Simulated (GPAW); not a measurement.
## AlSiNH$_{6}$: property calculation

AlSiNH$_{6}$, SMILES [AlH2][NH][SiH3], computed with PBE/real-space grid, RKS, scalar-relativistic datasets (GPAW 26.7.0).

The geometry comes from this level: GFN2-xTB.

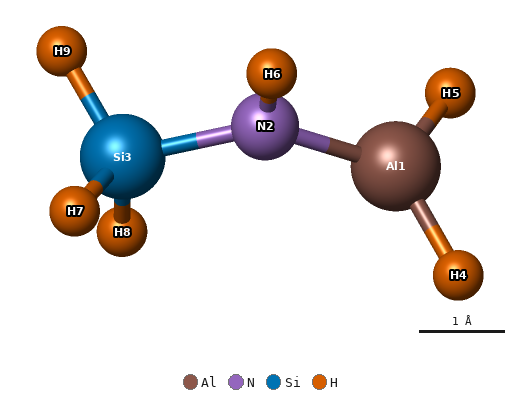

Fig. 1: The structure (ball-and-stick view, seen at a tilt; atoms are numbered from 1 in the order of the input). Sticks mark near contacts.

### The input (calc.py)
```python
import numpy as np
from ase import Atoms
from ase.units import Debye
from gpaw import GPAW

atoms = Atoms('AlNSiHHHHHH',
    positions=[[ -0.688140,   0.885520,  -1.420370],
               [  0.415660,   0.364840,  -0.102930],
               [  0.354060,  -0.853700,   1.152650],
               [ -0.677830,   0.200170,  -2.802750],
               [ -1.694500,   2.036000,  -1.215230],
               [  1.293000,   0.874410,  -0.036290],
               [  1.475760,  -1.784380,   0.980090],
               [ -0.938910,  -1.518900,   0.980470],
               [  0.460910,  -0.203970,   2.464360]])
atoms.center(vacuum=4.5)

calculator = GPAW(mode='fd', h=0.18, maxiter=150, xc='PBE', txt='-')
atoms.calc = calculator

energy = atoms.get_potential_energy()
print(f'Energy: {energy:.5f} eV')
forces = atoms.get_forces()
print('Forces (eV/Ang)')
for symbol, f in zip(atoms.symbols, forces):
    print(f'{symbol:2} {f[0]:9.4f} {f[1]:9.4f} {f[2]:9.4f}')
dipole = atoms.get_dipole_moment() / Debye
print(f'Dipole                  {np.linalg.norm(dipole):.3f} D')
homo, lumo = calculator.get_homo_lumo()
print(f'HOMO = {homo:.3f} eV')
print(f'LUMO = {lumo:.3f} eV')
print(f'Gap                     {lumo - homo:.3f} eV')
```

Hardware: 1 thread of Intel Xeon @ 2.50GHz (Skylake/Cascade Lake), 176 GiB of memory available, shared host.

Run as:
```bash
python3 -u calc.py | tee calc.out
```

### Output
```
__  _  _
 | _ |_)|_||  |
 |__||  | ||/\| - 26.7.0

units:  Angstrom and eV
cores:  1
OpenMP: False

Versions:
  Python: 3.12.14
  ASE:    3.29.0
  Numpy:  2.5.5
  Scipy:  1.18.1
  Libxc:  7.0.0

        _gpaw.cpython-312-x86_64-linux-gnu.so

Input parameters:
  mode=FD(),
  h=0.18,
  maxiter=150,
  xc=XC(name='PBE')

Diagonalizing LCAO Hamiltonian
Converting LCAO to fd mode
         .-----------------------------.
        /|                             |
       / |                             |
      /  |                             |
     /   |                             |
    /    |                             |
   /     |                             |
  /      |                             |
 *       |                             |
 |       |                             |
 |       |           H                 |
 |       |                             |
 |       |           Si H              |
 |       |       H   N H               |
 |       |         Al                  |
 |       |                             |
 |       |         H                   |
 |       |                             |
 |       .-----------------------------.
 |      /                             /
 |     /                             /
 |    /                             /
 |   /                             /
 |  /                             /
 | /                             /
 |/                             /
 *-----------------------------*

Atoms  # Å, Bohr magnetons
|   | symbol |        x |        y |        z |    initial magnetic moments |
|---|--------|----------|----------|----------|-----------------------------|
| 0 |     Al | 5.506360 | 7.169900 | 5.882380 | ( 0.0000,  0.0000,  0.0000) |
| 1 |      N | 6.610160 | 6.649220 | 7.199820 | ( 0.0000,  0.0000,  0.0000) |
| 2 |     Si | 6.548560 | 5.430680 | 8.455400 | ( 0.0000,  0.0000,  0.0000) |
| 3 |      H | 5.516670 | 6.484550 | 4.500000 | ( 0.0000,  0.0000,  0.0000) |
| 4 |      H | 4.500000 | 8.320380 | 6.087520 | ( 0.0000,  0.0000,  0.0000) |
| 5 |      H | 7.487500 | 7.158790 | 7.266460 | ( 0.0000,  0.0000,  0.0000) |
| 6 |      H | 7.670260 | 4.500000 | 8.282840 | ( 0.0000,  0.0000,  0.0000) |
| 7 |      H | 5.255590 | 4.765480 | 8.283220 | ( 0.0000,  0.0000,  0.0000) |
| 8 |      H | 6.655410 | 6.080410 | 9.767110 | ( 0.0000,  0.0000,  0.0000) |

Unit cell  # Å
| periodic |         x |         y |         z |   lengths |    angles |
|----------|-----------|-----------|-----------|-----------|-----------|
|       no | 12.170260 |  0.000000 |  0.000000 | 12.170260 | 90.000000 |
|       no |  0.000000 | 12.820380 |  0.000000 | 12.820380 | 90.000000 |
|       no |  0.000000 |  0.000000 | 14.267110 | 14.267110 | 90.000000 |

Number of symmetries: 1
Symmetry operations  # r_c * U_cc + t_c -> r_c
|   | kind |            matrix            |
|---|------|------------------------------|
| 0 |  E   |  1, 0, 0,  0, 1, 0,  0, 0, 1 |

BZ-sampling:
  Number of BZ points: 1
  Number of IBZ points: 1

  Monkhorst-Pack size: [1, 1, 1]
  Monkhorst-Pack shift: [0, 0, 0]

K-points  # in reciprocal-cell coordinates
|   |                                coordinates |     weight |
|---|--------------------------------------------|------------|
| 0 | (  0.00000000,   0.00000000,   0.00000000) | 1.00000000 |

Uniform wave function grid shape: (np.int64(67), np.int64(71), np.int64(79))
Spin-components: 1 (collinear spins)
Bands:           15
Projectors:      33
Spin-degeneracy: 2
Datatype:        float64

  Storage: CPU
  Wave functions: 45_096_360 bytes (45_096_360 per core)

Parallelization:
  kpt:    1
  domain: 1
  band:   1

Density:
  Valence electrons: 18.0
  Components: 1
  Grid points: [68 72 80]
  Charge: 0.0  # |e|

Potential:
  Grid points: [68 72 80]

species:
  Al:
    name:    Aluminium
    Z:       13.0
    valence: 3
    core:    10
    charge:  0.0  # [|e|]
    file:    Al.PBE.gz
    compensation charges:
      type: gauss
      rc: 0.34  # [Å]
      lmax: 2
    cutoffs:
      filter: 1.91  # [Å]
      core: 2.36  # [Å]
    projectors
    | kind |    occ | energy [eV] | rcut [Å] |
    |------|--------|-------------|----------|
    |   3s |  2.000 |      -7.753 |    1.085 |
    |   3p |  1.000 |      -2.712 |    1.085 |
    |    s |        |      19.459 |    1.085 |
    |    p |        |      24.499 |    1.085 |
    |    d |        |       0.000 |    1.085 |

    Using partial waves for Al as LCAO basis

  N:
    name:    Nitrogen
    Z:       7.0
    valence: 5
    core:    2
    charge:  0.0  # [|e|]
    file:    N.PBE.gz
    compensation charges:
      type: gauss
      rc: 0.18  # [Å]
      lmax: 2
    cutoffs:
      filter: 1.11  # [Å]
      core: 0.96  # [Å]
    projectors
    | kind |    occ | energy [eV] | rcut [Å] |
    |------|--------|-------------|----------|
    |   2s |  2.000 |     -18.583 |    0.603 |
    |   2p |  3.000 |      -7.089 |    0.529 |
    |    s |        |       8.629 |    0.603 |
    |    p |        |      20.123 |    0.529 |
    |    d |        |       0.000 |    0.577 |

    Using partial waves for N as LCAO basis

  Si:
    name:    Silicon
    Z:       14.0
    valence: 4
    core:    10
    charge:  0.0  # [|e|]
    file:    Si.PBE.gz
    compensation charges:
      type: gauss
      rc: 0.33  # [Å]
      lmax: 2
    cutoffs:
      filter: 1.86  # [Å]
      core: 2.06  # [Å]
    projectors
    | kind |    occ | energy [eV] | rcut [Å] |
    |------|--------|-------------|----------|
    |   3s |  2.000 |     -10.812 |    1.058 |
    |   3p |  2.000 |      -4.081 |    1.058 |
    |    s |        |      16.399 |    1.058 |
    |    p |        |      23.130 |    1.058 |
    |    d |        |       0.000 |    1.058 |

    Using partial waves for Si as LCAO basis

  H:
    name:    Hydrogen
    Z:       1.0
    valence: 1
    core:    0
    charge:  0.0  # [|e|]
    file:    H.PBE.gz
    compensation charges:
      type: gauss
      rc: 0.15  # [Å]
      lmax: 2
    cutoffs:
      filter: 0.85  # [Å]
      core: 0.53  # [Å]
    projectors
    | kind |    occ | energy [eV] | rcut [Å] |
    |------|--------|-------------|----------|
    |   1s |  1.000 |      -6.494 |    0.476 |
    |    s |        |      20.717 |    0.476 |
    |    p |        |       0.000 |    0.476 |

    Using partial waves for H as LCAO basis

Reference energy: -16046.429993  # eV

eigensolver:
  PPCG
  Converge bands: occupied
  niter=2

density mixing:
  MSR1-Mixer
  Pratt-step length: 0.05
  Maximum mixing coefficient: 0.75
  Old densities: 10
  SVD Regularization: 0.005
  Good broyden scale: 1.0
  Trust region scale: 1.0
  Backstep threshold: 4.0
  History deletion threshold: 6.0
  Fourier metric: weight=20.0, sigma=0.015

occupation numbers:
  # Zero width

FastPoissonSolver using
    Stencil: 6*3+1=19 point O(h^6) finite-difference Laplacian
    FFT axes: []
    FST axes: [np.int64(0), np.int64(1), np.int64(2)]

xc functional:
  name: PBE with 2 nearest neighbor stencil
interpolation: tri-quintic # 5. degree polynomial

Initialization done in: 7.689 s

convergence criteria:
- Maximum [total energy] change in last 3 cyles: 0.0005 eV / valence electron
- Maximum integral of absolute [dens]ity change: 0.0001 electrons / valence electron
- Maximum integral of absolute [eigenst]ate change: 4e-08 eV^2 / valence electron
maximum number of iterations: 150

SCF iterations
|iter     |     time |      energy | eigst |  dens |
|---------|----------|-------------|-------|-------|
|iter:   1| 00:00:10 |  -42.791196 | +1.15 |       |
|iter:   2| 00:00:15 |  -41.864060 | +0.07 | -0.46 |
|iter:   3| 00:00:18 |  -37.839252 | +0.64 | -0.50 |
|iter:   4| 00:00:22 |  -37.829810 | -0.07 | -1.17 |
|iter:   5| 00:00:26 |  -37.834158 | -0.83 | -1.64 |
|iter:   6| 00:00:30 |  -37.837017c| -1.70 | -2.00 |
|iter:   7| 00:00:34 |  -37.837207c| -2.90 | -2.69 |
|iter:   8| 00:00:38 |  -37.837214c| -3.69 | -3.37 |
|iter:   9| 00:00:42 |  -37.837218c| -4.36 | -3.69 |
|iter:  10| 00:00:46 |  -37.837219c| -5.11 | -4.14c|
|iter:  11| 00:00:50 |  -37.837219c| -5.75 | -4.51c|
|iter:  12| 00:00:53 |  -37.837219c| -6.53 | -4.91c|
|iter:  13| 00:00:57 |  -37.837219c| -7.28 | -5.41c|
|iter:  14| 00:01:00 |  -37.837219c| -7.64c| -5.75c|

Converged in 14 steps
SCF loop duration: 52.241 s (3.732 s/step)
Energy contributions relative to reference atoms: (reference = -16046.429993)

Energy contributions:
  Kinetic:          47.234300
  Coulomb:         -48.089766
  Zero:              0.338166
  External:          0.000000
  Xc:              -37.319919
  Entropy:           0.000000
  Spinorbit:         0.000000
  ----------------------------
  Free energy:     -37.837219
  Extrapolated:    -37.837219

dipole moment: (0.165709, 0.082458, 0.024957)  # |e|*Ang

Fermi level: -3.970
Eigenvalues  # (at kpt = [0.000, 0.000, 0.000])
| band index |      eig [eV] | occ [0-2] |
|------------|---------------|-----------|
|          0 |       -20.229 |     2.000 |
|          1 |       -13.195 |     2.000 |
|          2 |       -11.161 |     2.000 |
|          3 |        -9.775 |     2.000 |
|          4 |        -8.657 |     2.000 |
|          5 |        -8.560 |     2.000 |
|          6 |        -8.011 |     2.000 |
|          7 |        -7.320 |     2.000 |
|          8 |        -5.784 |     2.000 |
|          9 |        -2.157 |     0.000 |
|         10 |        -1.146 |     0.000 |
|         11 |        -0.031 |     0.000 |
|         12 |         0.272 |     0.000 |
|         13 |         0.338 |     0.000 |
|         14 |         0.534 |     0.000 |

Gap: 3.627 eV
Transition (v -> c):
  (s=0, k=0, n=8, [0.00, 0.00, 0.00]) -> (s=0, k=0, n=9, [0.00, 0.00, 0.00])
No difference between direct/indirect transitions
vacuum-level: 0.000  # V
Energy: -37.83722 eV

Forces  # eV/Ang
|        x |        y |        z |
|----------|----------|----------|
|  0.16193 | -0.18703 |  0.30798 |  # Al   0
|  0.11757 | -0.27387 |  0.32110 |  # N    1
|  0.08844 |  0.88291 | -0.91050 |  # Si   2
|  0.06132 | -0.40836 | -0.65674 |  # H    3
| -0.46152 |  0.61143 |  0.18235 |  # H    4
|  0.18208 |  0.20963 | -0.03905 |  # H    5
|  0.33667 | -0.51580 |  0.10712 |  # H    6
| -0.49739 | -0.39770 |  0.08428 |  # H    7
| -0.01058 |  0.04978 |  0.61950 |  # H    8

Force computation time: 0.156  # s
Forces (eV/Ang)
Al    0.1619   -0.1870    0.3080
N     0.1176   -0.2739    0.3211
Si    0.0884    0.8829   -0.9105
H     0.0613   -0.4084   -0.6567
H    -0.4615    0.6114    0.1824
H     0.1821    0.2096   -0.0390
H     0.3367   -0.5158    0.1071
H    -0.4974   -0.3977    0.0843
H    -0.0106    0.0498    0.6195
Dipole                  0.897 D
HOMO = -5.784 eV
LUMO = -2.157 eV
Gap                     3.627 eV
```

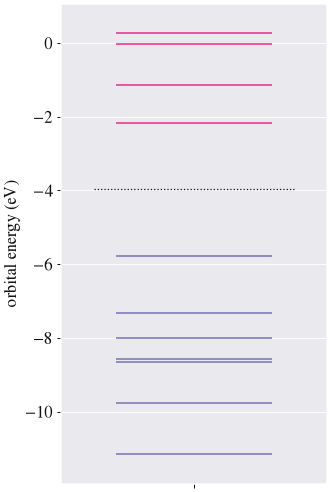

Fig. 2: Orbital energies near the frontier; the dotted line parts filled from empty levels, and levels within 0.02 eV of each other stand side by side. Highest filled −5.78 eV, lowest empty −2.16 eV, 3.62 eV apart.

### Results in brief

```csv
quantity,value
outcome,converged
energy relative to the program's reference atoms,−37.8372 eV
largest force,1.271 eV/Å
HOMO,−5.78 eV
LUMO,−2.16 eV
dipole moment,0.90 D
wall time,61 s
peak memory,0.94 GiB
```
